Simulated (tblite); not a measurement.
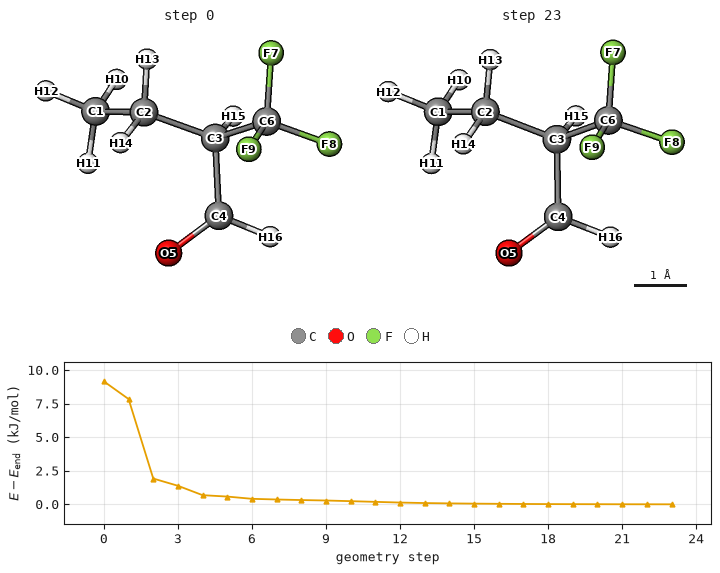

First and last geometry of a relaxation of C₅H₇F₃O, with the history of the run. The picture is a ball-and-stick view, seen at a tilt.

All numbers below come from GFN2-xTB geometry optimisation, gas phase (tblite 0.8.0). 

### Read the history and describe the run.

It converged. The largest move after the best rigid fit is that of C4, 0.062 Å. Largest moves by element: C 0.062 Å, H 0.049 Å, F 0.048 Å, O 0.038 Å. Some distances before and after: C4–O5 1.221 → 1.192 Å, C2–H13 1.111 → 1.092 Å, C2–C3 1.515 → 1.534 Å, C4–H16 1.093 → 1.106 Å. Bond angles that change, for instance: C4–C3–C6 104.7° → 108.5°, C3–C2–H14 111.6° → 108.6°, C6–C3–H15 108.8° → 106.2°. The energy falls by 9.16 kJ/mol in 23 geometry steps.

The GFN2-xTB geometry optimisation behind this (16 atoms in its input) needed 0.13 s (wall time) on one thread of Arm Neoverse V1, with a peak memory of 0.18 GiB. The host was shared with other jobs, which can slow a run.
